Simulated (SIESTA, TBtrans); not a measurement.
# Transport through 1 layer of LiF(001) between Al(100) leads, first of a series, part 3 of 4

Aim: the trend of the conductance over a series that starts from 1 layer of LiF(001) between Al(100) leads. The current runs along the third cell vector; the first and last atoms are layers of the leads.

SIESTA 5.4.2 and TBtrans 5.4.2; PBE, numerical atomic orbitals (DZP), PseudoDojo norm-conserving files converted to PSML; Green functions with half-infinite leads (the session's first sound run).

So far, conductance (G₀): step 4 (T(E) at 0 V, 15 atoms, case layers 1) 0.0647; step 6 (16 atoms, case layers 2) 0.00362. Also open channels of the lead: step 4 1.68.

## Step 8: Transmission at zero bias, 19 atoms, case layers 3

This step: PBE, numerical atomic orbitals (DZP), PseudoDojo norm-conserving files converted to PSML; Hamiltonian of the periodic cell between leads' self-energies (TBtrans 5.4.2).

Contents of TBT.fdf:

```
TS.Voltage 0 eV
TBT.HS DEV.TSHS
%block TBT.k
  18 0 0 0.0
  0 18 0 0.0
  0 0 1 0.0
%endblock TBT.k
%block TBT.Contour.line
  from -1.02 eV to 1.02 eV
  delta 0.04 eV
  method mid-rule
%endblock TBT.Contour.line
TBT.T.Bulk true
TBT.DOS.Gf true
TBT.T.Eig 0
TBT.Elecs.Eta 0.0001 eV
%include DEV.fdf
```

Started as:

```sh
> OMP_NUM_THREADS=1 mpirun -n 4 tbtrans TBT.fdf > s2.tbt0.out
```

The program printed:

```text
[set-up: chosen lines alone; mixer, timer, moment and ruler lines and repeats of a warning are left out throughout]
                           *  WELCOME TO TBtrans  *
reinit: Reading from file TBT.fdf
reinit: System Label: DEV
tbt: Number of transport k-points = 164
tbt: Electronic temperature (reference)             =  300.0000 K
tbt: No applied bias
tbt:           >> Electrodes <<
tbt: >> Left
tbt:   Chemical shift                               =    0.000000 eV
tbt:   Electronic temperature                       =  300.000000 K
[...]
tbt:   Chemical shift                               =    0.000000 eV
tbt:   Electronic temperature                       =  300.000000 K
tbt:   Electrode self-energy imaginary Eta          =  0.1000E-03 eV
ts:              >> TBtrans contour <<
 Left principal cell is perfect!
 Right principal cell is perfect!
Region (11): [A]-device
  [ 5 -- 15 ]
  [ 1 -- 4 ]
  [ 16 -- 19 ]
  [ 12 -- 15 ]
Region (3): [TRI] device region
tbt: [memory] sum of electrode and sparse: 11.807 MB
tbt: Estimated file size of DEV.TBT.nc: 7.316 MB
[...]
Currents (ensure entire Fermi function window):
Left -> Right, V [V] / I [A]:  0.00000     V /  0.00000     A
Left -> Right, V [V] / P [W]:  0.00000     V /  0.00000     W
```

Run time: 42 s. Hardware: 4 MPI ranks of Arm Neoverse V2, shared host; peak memory 0.26 GiB.

One spin. Table of transmission by energy, zero at the Fermi level:

| energy (eV) | transmission |
| --- | --- |
| -1.000 | 7.4e-5 |
| -0.880 | 0.00811 |
| -0.760 | 7.1e-4 |
| -0.640 | 6.8e-5 |
| -0.520 | 7.1e-5 |
| -0.400 | 5.4e-5 |
| -0.280 | 5.0e-5 |
| -0.160 | 8.3e-4 |
| -0.080 | 0.0204 |
| -0.040 | 5.6e-5 |
| 0.000 | 9.7e-5 |
| 0.040 | 2.2e-4 |
| 0.160 | 6.0e-5 |
| 0.280 | 8.7e-5 |
| 0.320 | 0.0238 |
| 0.400 | 5.0e-5 |
| 0.520 | 6.8e-5 |
| 0.640 | 4.3e-4 |
| 0.680 | 0.0149 |
| 0.760 | 7.0e-5 |
| 0.880 | 5.5e-5 |
| 1.000 | 6.4e-5 |

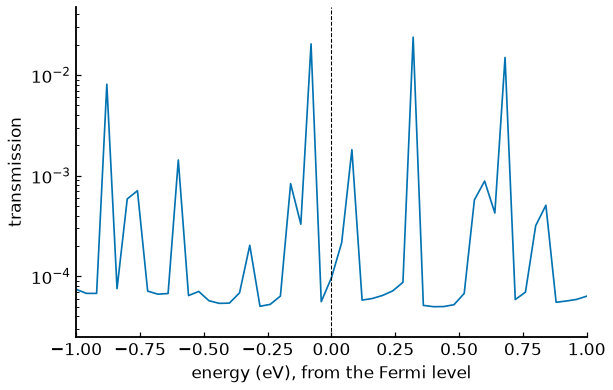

Transmission against energy.

The conductance is 7.0e-4 G0, 0.011 times that of the case layers 1. That is a thermal mean; T at the Fermi level itself gives 9.7e-5 G0, and T(E) is not smooth near it. One point of the energy grid, at -0.08 eV, carries about 86 % of the thermally weighted sum, so the grid doesn't resolve T(E) there and the value is uncertain. Per area that is a resistance of 1.51 Ω µm².

## Step 9: The junction at zero bias, 20 atoms, case layers 4

This step: PBE, numerical atomic orbitals (DZP), PseudoDojo norm-conserving files converted to PSML; periodic run of the junction (SIESTA 5.4.2).

System of this step: 4 layers of LiF(001) between Al(100) leads. The cell holds 20 atoms: 12 Al, 4 F and 4 Li. Cell: a = 2.857 Å, b = 2.857 Å, c = 33.510 Å, α = 90.0°, β = 90.0°, γ = 90.0°. Regions: left electrode layer, 4 atoms (4 Al); scattering region, 12 atoms (4 Al, 4 F and 4 Li); right electrode layer, 4 atoms (4 Al). The structure's axis is c.

Changed here: layers 4.

Contents of DEV.fdf:

```
SystemLabel DEV
NumberOfAtoms 20
NumberOfSpecies 3
%block ChemicalSpeciesLabel
  1 13 Al
  2 9 F
  3 3 Li
%endblock ChemicalSpeciesLabel
LatticeConstant 1.0 Ang
%block LatticeVectors
  2.856711 0.000000 0.000000
  0.000000 2.856711 0.000000
  0.000000 0.000000 33.510000
%endblock LatticeVectors
AtomicCoordinatesFormat Ang
%block AtomicCoordinatesAndAtomicSpecies
  0.000000 0.000000 1.010000 1
  1.428356 1.428356 3.030000 1
  0.000000 0.000000 5.050000 1
  1.428356 1.428356 7.070000 1
  0.000000 0.000000 9.090000 1
  1.428356 1.428356 11.110000 1
  1.428356 1.428356 13.710000 2
  0.000000 0.000000 13.710000 3
  0.000000 0.000000 15.740000 2
  1.428356 1.428356 15.740000 3
  1.428356 1.428356 17.770000 2
  0.000000 0.000000 17.770000 3
  0.000000 0.000000 19.800000 2
  1.428356 1.428356 19.800000 3
  0.000000 0.000000 22.400000 1
  1.428356 1.428356 24.420000 1
  0.000000 0.000000 26.440000 1
  1.428356 1.428356 28.460000 1
  0.000000 0.000000 30.480000 1
  1.428356 1.428356 32.500000 1
%endblock AtomicCoordinatesAndAtomicSpecies
XC.Functional GGA
XC.Authors PBE
PAO.BasisSize DZP
PAO.EnergyShift 0.01 Ry
PAO.SplitNorm 0.15
Mesh.Cutoff 300 Ry
ElectronicTemperature 300 K
Spin non-polarized
MaxSCFIterations 200
SCF.MustConverge true
SCF.DM.Tolerance 0.0001
SCF.H.Tolerance 0.001 eV
SCF.Mixer.Method Pulay
SCF.Mixer.Weight 0.05
SCF.Mixer.History 10
WriteMullikenPop 1
PAO.Polarization.NonPerturbative true
%block kgrid.MonkhorstPack
  10 0 0 0.0
  0 10 0 0.0
  0 0 2 0.0
%endblock kgrid.MonkhorstPack
%block TS.Elecs
  Left
  Right
%endblock TS.Elecs
%block TS.Elec.Left
  HS ELEC.TSHS
  DM-init bulk
  chemical-potential Left
  semi-inf-direction -A3
  electrode-position 1
  bulk true
  Eta 0.0001 eV
  Out-of-core true
  tbt.Out-of-core false
%endblock TS.Elec.Left
%block TS.Elec.Right
  HS ELEC.TSHS
  DM-init bulk
  chemical-potential Right
  semi-inf-direction +A3
  electrode-position end -1
  bulk true
  Eta 0.0001 eV
  Out-of-core true
  tbt.Out-of-core false
%endblock TS.Elec.Right
%block TS.ChemPots
  Left
  Right
%endblock TS.ChemPots
%block TS.ChemPot.Left
  mu V/2
  contour.eq
    begin
      C-Left
      T-Left
    end
%endblock TS.ChemPot.Left
%block TS.Contour.C-Left
  part circle
  from -70.0 eV + V/2 to -10 kT + V/2
  points 40
  method g-legendre
%endblock TS.Contour.C-Left
%block TS.Contour.T-Left
  part tail
  from prev to inf
  points 10
  method g-fermi
%endblock TS.Contour.T-Left
%block TS.ChemPot.Right
  mu -V/2
  contour.eq
    begin
      C-Right
      T-Right
    end
%endblock TS.ChemPot.Right
%block TS.Contour.C-Right
  part circle
  from -70.0 eV - V/2 to -10 kT - V/2
  points 40
  method g-legendre
%endblock TS.Contour.C-Right
%block TS.Contour.T-Right
  part tail
  from prev to inf
  points 10
  method g-fermi
%endblock TS.Contour.T-Right
TS.Elecs.Neglect.Principal true
TS.Contours.Eq.Pole 2.5 eV
%block TS.Contours.nEq
  neq
%endblock TS.Contours.nEq
%block TS.Contour.nEq.neq
  part line
  from -|V|/2 - 5 kT to |V|/2 + 5 kT
  delta 0.02 eV
  method mid-rule
%endblock TS.Contour.nEq.neq
Diag.ParallelOverK true
SaveElectrostaticPotential true
DM.UseSaveDM true
SolutionMethod diagon
TS.HS.Save true
```

Started as:

```sh
> OMP_NUM_THREADS=1 mpirun -n 4 siesta DEV.fdf > s3.scf0.out
```

The program printed:

```text
[...]
initatomlists: Number of atoms, orbitals, and projectors:     20   232   300
siesta: k-grid: Number of k-points = 116
Attempting to read DM from file... Failed...
InitMesh: MESH = 30 x 30 x 360 = 324000
[...]
iscf     Eharris(eV)        E_KS(eV)     FreeEng(eV)     dDmax    Ef(eV) dHmax(eV)
[...]
scf:   19    -4233.607251    -4233.607251    -4233.619920  0.000105 -5.213319  0.003812
   scf:   20    -4233.607250    -4233.607250    -4233.619920  0.000072 -5.213262  0.003221
   scf:   21    -4233.607250    -4233.607250    -4233.619920  0.000102 -5.213056  0.001476
   scf:   22    -4233.607251    -4233.607251    -4233.619920  0.000045 -5.213023  0.000823
[...]
SCF Convergence by DM+H criterion
max |DM_out - DM_in|         :     0.0000452676
max |H_out - H_in|      (eV) :     0.0008230533
SCF cycle converged after 22 iterations
siesta:         Total =   -4233.607251
siesta:         Fermi =      -5.213023
Job completed
```

Wall time 84 s (4 MPI ranks); peak memory 1.2 GiB.

The potential energy less E_F, planar mean oscillates, so the rows of the table below give means over windows of 2.05 Å about each position, cut where the curve ends. Its first 14 maxima inside the range that stand out by 2 % of the span (Å: eV): 2.0: -2.23, 4.0: -2.25, 6.1: -2.24, 8.0: -2.40, 10.1: -2.31, 12.7: 1.45, 14.7: 0.931, 16.8: 0.929, 18.8: 0.931, 20.9: 1.48, 23.4: -2.31, 25.4: -2.32, 27.5: -2.24, 29.5: -2.25. Its first 14 minima: 1.0: -12.7, 3.0: -12.6, 5.0: -12.7, 7.1: -12.7, 9.1: -12.7, 11.1: -12.4, 13.8: -12.5, 15.7: -12.9, 17.8: -12.9, 19.8: -12.8, 22.4: -12.4, 24.4: -12.7, 26.5: -12.5, 28.5: -12.7.

Electrostatic, planar mean. Potential energy less E_F, planar mean against z; means over each step:

| z (Å) | potential energy less E_F, planar mean (eV) |
| --- | --- |
| 1.02 | -7.06 |
| 3.07 | -7.04 |
| 5.12 | -7.04 |
| 7.17 | -7.10 |
| 9.22 | -7.10 |
| 11.28 | -6.42 |
| 13.32 | -3.81 |
| 15.37 | -4.06 |
| 17.42 | -4.08 |
| 19.47 | -4.04 |
| 21.52 | -3.63 |
| 23.57 | -7.19 |
| 25.62 | -7.24 |
| 27.67 | -7.17 |
| 29.72 | -7.19 |
| 31.77 | -7.16 |

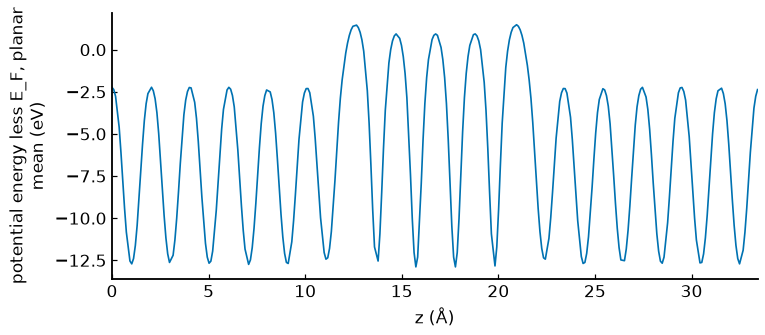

Potential energy less E_F, planar mean against z.

Counted from each run's Fermi level, the end layer's on-site energies lie 0.0082 eV from those of the bulk electrode, a small step on average.

## Step 10: T(E) at 0 V, 20 atoms, case layers 4

This step: PBE, numerical atomic orbitals (DZP), PseudoDojo norm-conserving files converted to PSML; Hamiltonian of the periodic cell between leads' self-energies (TBtrans 5.4.2).

TBT.fdf is that of step 8.

Started as:

```sh
> OMP_NUM_THREADS=1 mpirun -n 4 tbtrans TBT.fdf > s3.tbt0.out
```

The program printed:

```text
[set-up: chosen lines alone; mixer, timer, moment and ruler lines and repeats of a warning are left out throughout]
                           *  WELCOME TO TBtrans  *
reinit: Reading from file TBT.fdf
reinit: System Label: DEV
tbt: Number of transport k-points = 164
tbt: Electronic temperature (reference)             =  300.0000 K
tbt: No applied bias
tbt:           >> Electrodes <<
tbt: >> Left
tbt:   Chemical shift                               =    0.000000 eV
tbt:   Electronic temperature                       =  300.000000 K
[...]
tbt:   Chemical shift                               =    0.000000 eV
tbt:   Electronic temperature                       =  300.000000 K
tbt:   Electrode self-energy imaginary Eta          =  0.1000E-03 eV
ts:              >> TBtrans contour <<
 Left principal cell is perfect!
 Right principal cell is perfect!
Region (12): [A]-device
  [ 5 -- 16 ]
  [ 1 -- 4 ]
  [ 17 -- 20 ]
  [ 12 -- 16 ]
Region (3): [TRI] device region
tbt: [memory] sum of electrode and sparse: 11.686 MB
tbt: Estimated file size of DEV.TBT.nc: 7.508 MB
[...]
Currents (ensure entire Fermi function window):
Left -> Right, V [V] / I [A]:  0.00000     V /  0.00000     A
Left -> Right, V [V] / P [W]:  0.00000     V /  0.00000     W
```

The job ended after 43 s (4 MPI ranks; peak memory 0.25 GiB).

One spin. The transmission by energy, zero at the Fermi level:

| energy (eV) | transmission |
| --- | --- |
| -1.000 | 2.1e-6 |
| -0.840 | 2.6e-6 |
| -0.680 | 2.3e-6 |
| -0.520 | 2.2e-6 |
| -0.400 | 2.1e-6 |
| -0.240 | 1.9e-6 |
| -0.160 | 4.2e-4 |
| -0.080 | 5.7e-6 |
| 0.000 | 1.2e-5 |
| 0.080 | 3.1e-6 |
| 0.240 | 2.1e-6 |
| 0.400 | 2.2e-6 |
| 0.520 | 4.7e-6 |
| 0.600 | 1.5e-4 |
| 0.680 | 1.3e-5 |
| 0.840 | 6.3e-6 |
| 1.000 | 6.1e-6 |

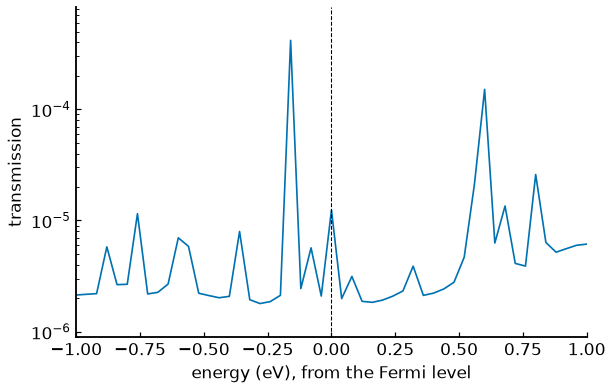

Transmission, plotted against energy.

The conductance is 5.5e-6 G0, 8.6e-5 times that of the case layers 1. That is a thermal mean; T at the Fermi level itself gives 1.2e-5 G0, and T(E) is not smooth near it. One point of the energy grid, at -0.00 eV, carries about 60 % of the thermally weighted sum, so the grid doesn't resolve T(E) there and the value is uncertain. Per area that is a resistance of 190 Ω µm².

## Step 11: The junction at zero bias, 23 atoms, case layers 5

This step: PBE, numerical atomic orbitals (DZP), PseudoDojo norm-conserving files converted to PSML; periodic run of the junction (SIESTA 5.4.2).

System of this step: 5 layers of LiF(001) between Al(100) leads. The cell holds 23 atoms: 13 Al, 5 F and 5 Li. Cell: a = 2.857 Å, b = 2.857 Å, c = 37.560 Å, α = 90.0°, β = 90.0°, γ = 90.0°. Regions: left electrode layer, 4 atoms (4 Al); scattering region, 15 atoms (5 Al, 5 F and 5 Li); right electrode layer, 4 atoms (4 Al). The structure's axis is c.

Changed here: layers 5.

DEV.fdf, as its differences from that of step 9:

```diff
@@ -1,3 +1,3 @@
 SystemLabel DEV
-NumberOfAtoms 20
+NumberOfAtoms 23
 NumberOfSpecies 3
@@ -12,3 +12,3 @@
   0.000000 2.856711 0.000000
-  0.000000 0.000000 33.510000
+  0.000000 0.000000 37.560000
 %endblock LatticeVectors
@@ -30,8 +30,11 @@
   1.428356 1.428356 19.800000 3
-  0.000000 0.000000 22.400000 1
-  1.428356 1.428356 24.420000 1
-  0.000000 0.000000 26.440000 1
-  1.428356 1.428356 28.460000 1
-  0.000000 0.000000 30.480000 1
-  1.428356 1.428356 32.500000 1
+  1.428356 1.428356 21.830000 2
+  0.000000 0.000000 21.830000 3
+  1.428356 1.428356 24.430000 1
+  0.000000 0.000000 26.450000 1
+  1.428356 1.428356 28.470000 1
+  0.000000 0.000000 30.490000 1
+  1.428356 1.428356 32.510000 1
+  0.000000 0.000000 34.530000 1
+  1.428356 1.428356 36.550000 1
 %endblock AtomicCoordinatesAndAtomicSpecies
```

Started as:

```sh
> OMP_NUM_THREADS=1 mpirun -n 4 siesta DEV.fdf > s4.scf0.out
```

The program printed:

```text
[...]
initatomlists: Number of atoms, orbitals, and projectors:     23   264   339
siesta: k-grid: Number of k-points = 116
Attempting to read DM from file... Failed...
InitMesh: MESH = 30 x 30 x 400 = 360000
[...]
iscf     Eharris(eV)        E_KS(eV)     FreeEng(eV)     dDmax    Ef(eV) dHmax(eV)
[...]
scf:   21    -5166.574176    -5166.574175    -5166.587617  0.000046 -5.337468  0.001887
   scf:   22    -5166.574175    -5166.574175    -5166.587617  0.000019 -5.337459  0.001643
   scf:   23    -5166.574176    -5166.574175    -5166.587617  0.000049 -5.337432  0.001095
   scf:   24    -5166.574174    -5166.574175    -5166.587617  0.000036 -5.337453  0.000776
[...]
SCF Convergence by DM+H criterion
max |DM_out - DM_in|         :     0.0000355743
max |H_out - H_in|      (eV) :     0.0007758570
SCF cycle converged after 24 iterations
siesta:         Total =   -5166.574175
siesta:         Fermi =      -5.337453
Job completed
```

Wall time 1.8 min (4 MPI ranks); peak memory 1.3 GiB.

The potential energy less E_F, planar mean oscillates, so the rows of the table below give means over windows of 2.07 Å about each position, cut where the curve ends. Its first 14 maxima inside the range that stand out by 2 % of the span (Å: eV): 2.0: -2.21, 4.0: -2.20, 6.1: -2.24, 8.2: -2.40, 10.1: -2.25, 12.7: 1.45, 14.7: 0.951, 16.8: 0.920, 18.8: 0.947, 20.8: 0.942, 22.9: 1.49, 25.4: -2.23, 27.4: -2.30, 29.5: -2.21. Its first 14 minima: 1.0: -12.7, 3.0: -12.7, 5.0: -12.5, 7.0: -12.7, 9.1: -12.7, 11.2: -12.3, 13.8: -12.2, 15.8: -12.8, 17.7: -12.8, 19.8: -12.9, 21.8: -12.7, 24.4: -12.4, 26.5: -12.7, 28.5: -12.7.

Electrostatic, planar mean. Table of potential energy less E_F, planar mean by z; means over each step:

| z (Å) | potential energy less E_F, planar mean (eV) |
| --- | --- |
| 1.03 | -6.98 |
| 3.10 | -6.97 |
| 5.17 | -6.98 |
| 7.24 | -7.01 |
| 9.31 | -7.05 |
| 11.38 | -6.09 |
| 13.45 | -3.82 |
| 15.52 | -4.00 |
| 17.59 | -3.99 |
| 19.66 | -3.99 |
| 21.73 | -3.94 |
| 23.80 | -4.91 |
| 25.87 | -7.13 |
| 27.94 | -7.12 |
| 30.01 | -7.09 |
| 32.08 | -7.03 |
| 34.15 | -7.05 |
| 36.22 | -7.01 |

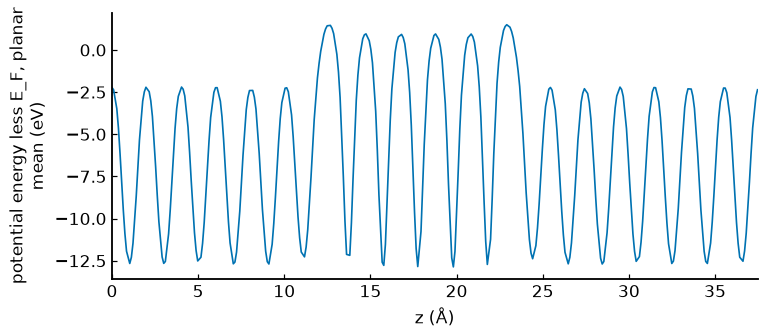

Potential energy less E_F, planar mean against z.

Counted from each run's Fermi level, the end layer's on-site energies lie 0.023 eV from those of the bulk electrode, a small step on average.

## Step 12: Transmission at zero bias, 23 atoms, case layers 5

This step: PBE, numerical atomic orbitals (DZP), PseudoDojo norm-conserving files converted to PSML; Hamiltonian of the periodic cell between leads' self-energies (TBtrans 5.4.2).

TBT.fdf is that of step 10.

Started as:

```sh
> OMP_NUM_THREADS=1 mpirun -n 4 tbtrans TBT.fdf > s4.tbt0.out
```

The program printed:

```text
[set-up: chosen lines alone; mixer, timer, moment and ruler lines and repeats of a warning are left out throughout]
                           *  WELCOME TO TBtrans  *
reinit: Reading from file TBT.fdf
reinit: System Label: DEV
tbt: Number of transport k-points = 164
tbt: Electronic temperature (reference)             =  300.0000 K
tbt: No applied bias
tbt:           >> Electrodes <<
tbt: >> Left
tbt:   Chemical shift                               =    0.000000 eV
tbt:   Electronic temperature                       =  300.000000 K
[...]
tbt:   Chemical shift                               =    0.000000 eV
tbt:   Electronic temperature                       =  300.000000 K
tbt:   Electrode self-energy imaginary Eta          =  0.1000E-03 eV
ts:              >> TBtrans contour <<
 Left principal cell is perfect!
 Right principal cell is perfect!
Region (15): [A]-device
  [ 5 -- 19 ]
  [ 1 -- 4 ]
  [ 20 -- 23 ]
  [ 16 -- 19 ]
Region (3): [TRI] device region
tbt: [memory] sum of electrode and sparse: 12.802 MB
tbt: Estimated file size of DEV.TBT.nc: 8.529 MB
[...]
Currents (ensure entire Fermi function window):
Left -> Right, V [V] / I [A]:  0.00000     V /  0.00000     A
Left -> Right, V [V] / P [W]:  0.00000     V /  0.00000     W
```

It took 45 s on 4 MPI ranks; peak memory 0.25 GiB.

One spin. The transmission by energy, zero at the Fermi level:

| energy (eV) | transmission |
| --- | --- |
| -1.000 | 1.2e-6 |
| -0.880 | 3.1e-5 |
| -0.800 | 9.2e-4 |
| -0.760 | 4.4e-7 |
| -0.640 | 3.7e-7 |
| -0.520 | 3.4e-7 |
| -0.400 | 3.3e-7 |
| -0.280 | 3.3e-7 |
| -0.160 | 2.6e-6 |
| -0.040 | 5.1e-7 |
| 0.000 | 4.5e-7 |
| 0.040 | 8.9e-7 |
| 0.160 | 5.7e-7 |
| 0.280 | 7.8e-7 |
| 0.320 | 4.1e-4 |
| 0.400 | 9.4e-7 |
| 0.520 | 1.1e-6 |
| 0.640 | 3.9e-6 |
| 0.680 | 1.2e-4 |
| 0.760 | 1.6e-6 |
| 0.880 | 2.1e-6 |
| 1.000 | 2.5e-6 |

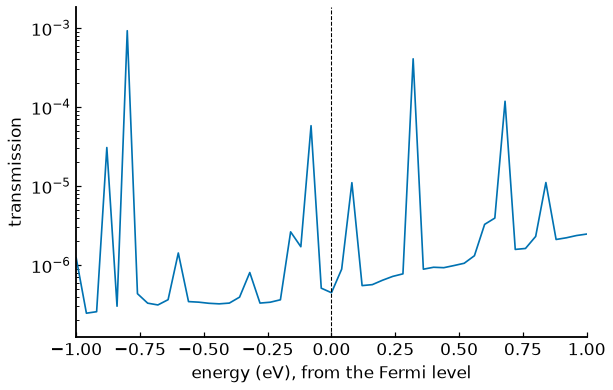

Transmission against energy.

The conductance is 2.8e-6 G0, 4.3e-5 times that of the case layers 1. That is a thermal mean; T at the Fermi level itself gives 4.5e-7 G0, and T(E) is not smooth near it. One point of the energy grid, at -0.08 eV, carries about 76 % of the thermally weighted sum, so the grid doesn't resolve T(E) there and the value is uncertain. Per area that is a resistance of 381 Ω µm².

(Continued in part 4 of 4.)

[Logs are printed without paths, hosts, clocks, repeated set-up lines and the standing remarks that a program may print on its own settings, such as how far it seeks lower states.]

[Hosts, paths, dates, database ids (printed as entryN), source tags and the programs' standing remarks are cut or masked in the printed files.]

[The hand estimate by Mott's formula is printed only where it lies within 25 % of the full integral.]
